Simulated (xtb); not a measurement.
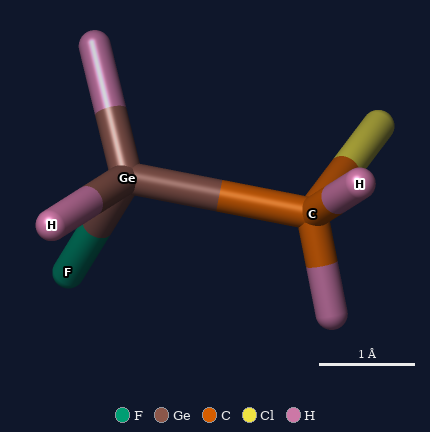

The input geometry (stick view, seen at a tilt). Sticks mark near contacts.

Geometry relaxation, with input and output: CH₄ClFGe (charge +1) (part 1 of 4)

- system: CH₄ClFGe, charge +1, multiplicity 2
- method: GFN2-xTB (xtb 6.7.1)

The geometry was optimised with GFN2-xTB.

What the program printed:
```
* xtb version 6.7.1
   ID    Z sym.   atoms
    1    9 F      1
    2   32 Ge     2
    3    6 C      3
    4   17 Cl     4
    5    1 H      5-8

           -------------------------------------------------
          |                Calculation Setup                |
           -------------------------------------------------

          program call               : xtb --ohess tight -I xcontrol --pop --chrg 1 --uhf 1 -- coord
          coordinate file            : coord
          omp threads                :                     1

           -------------------------------------------------
          |                 G F N 2 - x T B                 |
           -------------------------------------------------

      * Hamiltonian:
        H0-scaling (s, p, d)           1.850000    2.230000    2.230000
        zeta-weighting                 0.500000
      * Dispersion:
        s8                             2.700000
        a1                             0.520000
        a2                             5.000000
        s9                             5.000000
      * Repulsion:
        kExp                           1.500000    1.000000
        rExp                           1.000000
      * Coulomb:
        alpha                          2.000000
        third order                    shell-resolved
        anisotropic                    true
        a3                             3.000000
        a5                             4.000000
        cn-shift                       1.200000
        cn-exp                         4.000000
        max-rad                        5.000000

          ...................................................
          :                      SETUP                      :
          :.................................................:
          :  # basis functions                  32          :
          :  # atomic orbitals                  30          :
          :  # shells                           14          :
          :  # electrons                        25          :
          :  max. iterations                   250          :
          :  Hamiltonian                  GFN2-xTB          :
          :  restarted?                      false          :
          :  GBSA solvation                  false          :
          :  PC potential                    false          :
          :  electronic temp.          300.0000000     K    :
          :  accuracy                    1.0000000          :
          :  -> integral cutoff          0.2500000E+02      :
          :  -> integral neglect         0.1000000E-07      :
          :  -> SCF convergence          0.1000000E-05 Eh   :
          :  -> wf. convergence          0.1000000E-03 e    :
          :  Broyden damping             0.4000000          :
          :  net charge                          1          :
          :  unpaired electrons                  1          :
          ...................................................

 iter      E             dE          RMSdq      gap      omega  full diag
   1    -14.4381929 -0.144382E+02  0.745E+00    3.90       0.0  T
   2    -14.3185692  0.119624E+00  0.106E+01    4.61       1.0  T
   3    -14.9185089 -0.599940E+00  0.605E+00    6.58       1.0  T
   4    -14.8052966  0.113212E+00  0.497E+00    6.29       1.0  T
   5    -14.9284207 -0.123124E+00  0.486E+00    6.70       1.0  T
   6    -14.9360532 -0.763243E-02  0.320E+00    6.78       1.0  T
   7    -14.9379225 -0.186935E-02  0.196E+00    6.73       1.0  T
   8    -14.9452212 -0.729867E-02  0.192E+00    6.74       1.0  T
   9    -14.9419135  0.330775E-02  0.150E+00    6.77       1.0  T
  10    -14.9444805 -0.256701E-02  0.110E+00    6.78       1.0  T
  11    -14.9461309 -0.165042E-02  0.779E-01    6.78       1.0  T
  12    -14.9470572 -0.926352E-03  0.371E-01    6.78       1.0  T
  13    -14.9472403 -0.183052E-03  0.242E-01    6.78       1.0  T
  14    -14.9472769 -0.366458E-04  0.204E-01    6.78       1.0  T
  15    -14.9473406 -0.637064E-04  0.973E-02    6.79       1.0  T
  16    -14.9473660 -0.253934E-04  0.525E-02    6.79       1.0  T
  17    -14.9473758 -0.975391E-05  0.186E-02    6.80       1.9  T
  18    -14.9473750  0.830339E-06  0.207E-02    6.80       1.7  T
  19    -14.9473761 -0.113765E-05  0.778E-03    6.80       4.5  T
  20    -14.9473763 -0.194271E-06  0.274E-03    6.80      12.9  T
  21    -14.9473763 -0.300081E-07  0.133E-03    6.80      26.5  T
  22    -14.9473763 -0.578448E-08  0.504E-04    6.80      70.1  T
  23    -14.9473763 -0.897060E-11  0.342E-04    6.80     103.5  T

   *** convergence criteria satisfied after 23 iterations ***

         #    Occupation            Energy/Eh            Energy/eV
      -------------------------------------------------------------
         1        2.0000           -1.2760359             -34.7227
       ...           ...                  ...                  ...
         7        2.0000           -0.7161017             -19.4861
         8        2.0000           -0.6945371             -18.8993
         9        2.0000           -0.6926683             -18.8485
        10        2.0000           -0.6826882             -18.5769
        11        2.0000           -0.6580308             -17.9059
        12        1.9809           -0.6507601             -17.7081
        13        1.0191           -0.6432786             -17.5045 (HOMO)
        14                         -0.3935553             -10.7092 (LUMO)
        15                         -0.3752537             -10.2112
        16                         -0.3413284              -9.2880
        17                         -0.2761853              -7.5154
        18                         -0.2605317              -7.0894
       ...                                ...                  ...
        30                          0.9086132              24.7246
      -------------------------------------------------------------
                  HL-Gap            0.2497233 Eh            6.7953 eV
             Fermi-level           -0.5827180 Eh          -15.8566 eV

 SCC (total)                   0 d,  0 h,  0 min,  0.005 sec
 SCC setup                      ...        0 min,  0.000 sec (  1.270%)
 Dispersion                     ...        0 min,  0.000 sec (  0.502%)
 classical contributions        ...        0 min,  0.000 sec (  0.188%)
 integral evaluation            ...        0 min,  0.001 sec ( 12.699%)
 iterations                     ...        0 min,  0.003 sec ( 62.616%)
 molecular gradient             ...        0 min,  0.001 sec ( 21.330%)
 printout                       ...        0 min,  0.000 sec (  1.246%)

         :::::::::::::::::::::::::::::::::::::::::::::::::::::
         ::                     SUMMARY                     ::
         :::::::::::::::::::::::::::::::::::::::::::::::::::::
         :: total energy             -14.887708868589 Eh    ::
         :: gradient norm              0.057743333615 Eh/a0 ::
         :: HOMO-LUMO gap              6.795316738543 eV    ::
         ::.................................................::
         :: SCC energy               -14.947374180836 Eh    ::
         :: -> isotropic ES            0.106800746564 Eh    ::
         :: -> anisotropic ES         -0.006809101962 Eh    ::
         :: -> anisotropic XC         -0.000565633789 Eh    ::
         :: -> dispersion             -0.003541480300 Eh    ::
         :: repulsion energy           0.059665312247 Eh    ::
         :: add. restraining           0.000000000000 Eh    ::
         :: total charge               1.000000000000 e     ::
         :::::::::::::::::::::::::::::::::::::::::::::::::::::

      -----------------------------------------------------------
     |                   =====================                   |
     |                        A N C O P T                        |
     |                   =====================                   |
     |               Approximate Normal Coordinate               |
     |                Rational Function Optimizer                |
      -----------------------------------------------------------
      -----------------------------------------------------------
     |                   =====================                   |
     |                        A N C O P T                        |
     |                   =====================                   |
     |               Approximate Normal Coordinate               |
     |                Rational Function Optimizer                |
      -----------------------------------------------------------

          ...................................................
          :                      SETUP                      :
          :.................................................:
          :   optimization level             tight          :
          :   max. optcycles                   200          :
          :   ANC micro-cycles                  20          :
          :   degrees of freedom                18          :
          :.................................................:
          :   RF solver                   davidson          :
          :   write xtbopt.log                true          :
          :   linear?                        false          :
          :   energy convergence         0.1000000E-05 Eh   :
          :   grad. convergence          0.8000000E-03 Eh/α :
          :   maxmium RF displ.          1.0000000          :
          :   Hlow (freq-cutoff)         0.1000000E-01      :
          :   Hmax (freq-cutoff)         5.0000000          :
          :   S6 in model hess.         20.0000000          :
          ...................................................

generating ANC from exact Hessian ...
Using Lindh-Hessian (1995)
 Shifting diagonal of input Hessian by    6.6240298765014392E-003
 Lowest  eigenvalues of input Hessian
    0.000000    0.000000    0.000000    0.000000    0.000000    0.000000
    0.010000    0.013076    0.016681    0.019892    0.023697    0.029607
    0.039698    0.040782    0.080883    0.082440    0.126003    0.218522
 Highest eigenvalues
    0.417598    0.534311    0.774366    1.026727    1.060295    1.071218

........................................................................
.............................. CYCLE    1 ..............................
........................................................................

 iter      E             dE          RMSdq      gap      omega  full diag
   1    -14.9473763 -0.149474E+02  0.118E-04    6.80       0.0  T
   2    -14.9473763  0.410871E-10  0.147E-04    6.80     241.2  T
   3    -14.9473763 -0.682601E-10  0.559E-05    6.80     632.5  T
     SCC iter.                  ...        0 min,  0.001 sec
     gradient                   ...        0 min,  0.001 sec
 * total energy  :   -14.8877089 Eh     change       -0.2428617E-09 Eh
   gradient norm :     0.0577416 Eh/α   predicted     0.0000000E+00 (-100.00%)
   displ. norm   :     0.3785632 α      lambda       -0.9521190E-02
   maximum displ.:     0.3269517 α      in ANC's #4, #12, #7, ...

........................................................................
.............................. CYCLE    2 ..............................
........................................................................

 iter      E             dE          RMSdq      gap      omega  full diag
   1    -14.9500784 -0.149501E+02  0.184E+00    6.70       0.0  T
   2    -14.9501834 -0.104984E-03  0.997E-01    6.62       1.0  T
   3    -14.9497033  0.480176E-03  0.406E-01    6.69       1.0  T
   4    -14.9501594 -0.456140E-03  0.156E-01    6.58       1.0  T
   5    -14.9502539 -0.945216E-04  0.341E-02    6.62       1.0  T
   6    -14.9502558 -0.189823E-05  0.196E-02    6.62       1.8  T
   7    -14.9502563 -0.466503E-06  0.149E-02    6.62       2.4  T
   8    -14.9502570 -0.673780E-06  0.722E-03    6.62       4.9  T
   9    -14.9502571 -0.134984E-06  0.307E-03    6.62      11.5  T
  10    -14.9502571 -0.177750E-07  0.143E-03    6.62      24.8  T
  11    -14.9502571 -0.221523E-08  0.566E-04    6.62      62.4  T
  12    -14.9502571 -0.753632E-09  0.233E-04    6.62     151.5  T
     SCC iter.                  ...        0 min,  0.001 sec
     gradient                   ...        0 min,  0.001 sec
 * total energy  :   -14.8945502 Eh     change       -0.6841288E-02 Eh
   gradient norm :     0.0379057 Eh/α   predicted    -0.5442834E-02 ( -20.44%)
   displ. norm   :     0.2352821 α      lambda       -0.4274415E-02
   maximum displ.:     0.1690465 α      in ANC's #4, #2, #15, ...

........................................................................
.............................. CYCLE    3 ..............................
........................................................................

 iter      E             dE          RMSdq      gap      omega  full diag
   1    -14.9517969 -0.149518E+02  0.113E+00    6.20       0.0  T
   2    -14.9518639 -0.669866E-04  0.611E-01    6.15       1.0  T
   3    -14.9517947  0.691208E-04  0.188E-01    6.17       1.0  T
   4    -14.9518582 -0.634726E-04  0.953E-02    6.13       1.0  T
   5    -14.9518872 -0.289570E-04  0.294E-02    6.15       1.2  T
   6    -14.9518882 -0.107333E-05  0.281E-02    6.15       1.3  T
   7    -14.9518899 -0.161167E-05  0.151E-02    6.15       2.3  T
   8    -14.9518906 -0.772946E-06  0.631E-03    6.15       5.6  T
   9    -14.9518907 -0.103199E-06  0.331E-03    6.15      10.7  T
  10    -14.9518908 -0.262325E-07  0.906E-04    6.15      39.0  T
  11    -14.9518908 -0.870346E-09  0.418E-04    6.15      84.5  T
     SCC iter.                  ...        0 min,  0.001 sec
     gradient                   ...        0 min,  0.001 sec
 * total energy  :   -14.8972673 Eh     change       -0.2717165E-02 Eh
   gradient norm :     0.0201494 Eh/α   predicted    -0.2255520E-02 ( -16.99%)
   displ. norm   :     0.1122840 α      lambda       -0.1334602E-02
   maximum displ.:     0.0589468 α      in ANC's #1, #15, #7, ...

........................................................................
.............................. CYCLE    4 ..............................
........................................................................

 iter      E             dE          RMSdq      gap      omega  full diag
   1    -14.9543592 -0.149544E+02  0.493E-01    5.98       0.0  T
   2    -14.9543660 -0.680121E-05  0.287E-01    5.97       1.0  T
   3    -14.9543638  0.217998E-05  0.630E-02    5.98       1.0  T
   4    -14.9543652 -0.140571E-05  0.451E-02    5.97       1.0  T
   5    -14.9543716 -0.639327E-05  0.217E-02    5.97       1.6  T
   6    -14.9543723 -0.722206E-06  0.180E-02    5.97       2.0  T
   7    -14.9543731 -0.828674E-06  0.743E-03    5.98       4.8  T
   8    -14.9543732 -0.105875E-06  0.379E-03    5.98       9.3  T
   9    -14.9543733 -0.208723E-07  0.758E-04    5.98      46.7  T
  10    -14.9543733 -0.830415E-09  0.251E-04    5.98     140.6  T
     SCC iter.                  ...        0 min,  0.001 sec
     gradient                   ...        0 min,  0.001 sec
 * total energy  :   -14.8981535 Eh     change       -0.8861960E-03 Eh
   gradient norm :     0.0079903 Eh/α   predicted    -0.6757135E-03 ( -23.75%)
   displ. norm   :     0.1136564 α      lambda       -0.3809054E-03
   maximum displ.:     0.0838998 α      in ANC's #1, #4, #7, ...

........................................................................
.............................. CYCLE    5 ..............................
........................................................................

 iter      E             dE          RMSdq      gap      omega  full diag
   1    -14.9561154 -0.149561E+02  0.237E-01    5.90       0.0  T
   2    -14.9561183 -0.288006E-05  0.151E-01    5.89       1.0  T
   3    -14.9561132  0.513760E-05  0.494E-02    5.90       1.0  T
   4    -14.9561172 -0.401705E-05  0.310E-02    5.89       1.1  T
   5    -14.9561201 -0.288958E-05  0.957E-03    5.89       3.7  T
   6    -14.9561202 -0.150011E-06  0.678E-03    5.89       5.2  T
   7    -14.9561203 -0.593759E-07  0.515E-03    5.89       6.9  T
   8    -14.9561204 -0.661648E-07  0.232E-03    5.90      15.2  T
   9    -14.9561204 -0.114741E-07  0.412E-04    5.90      85.8  T
  10    -14.9561204 -0.161341E-09  0.241E-04    5.90     146.4  T
     SCC iter.                  ...        0 min,  0.001 sec
     gradient                   ...        0 min,  0.001 sec
 * total energy  :   -14.8983855 Eh     change       -0.2319669E-03 Eh
   gradient norm :     0.0033766 Eh/α   predicted    -0.1929118E-03 ( -16.84%)
   displ. norm   :     0.0960837 α      lambda       -0.8694927E-04
   maximum displ.:     0.0886196 α      in ANC's #1, #4, #5, ...

........................................................................
.............................. CYCLE    6 ..............................
........................................................................
```

The xtb run behind this (8 atoms in its input) took 0.18 s (wall time) on one thread of Intel Xeon 6975P-C (Granite Rapids). Command: `xtb --ohess tight -I xcontrol --pop --chrg 1 --uhf 1 -- coord > run.log 2> xtb.err`. The host was shared, so the time is rough.
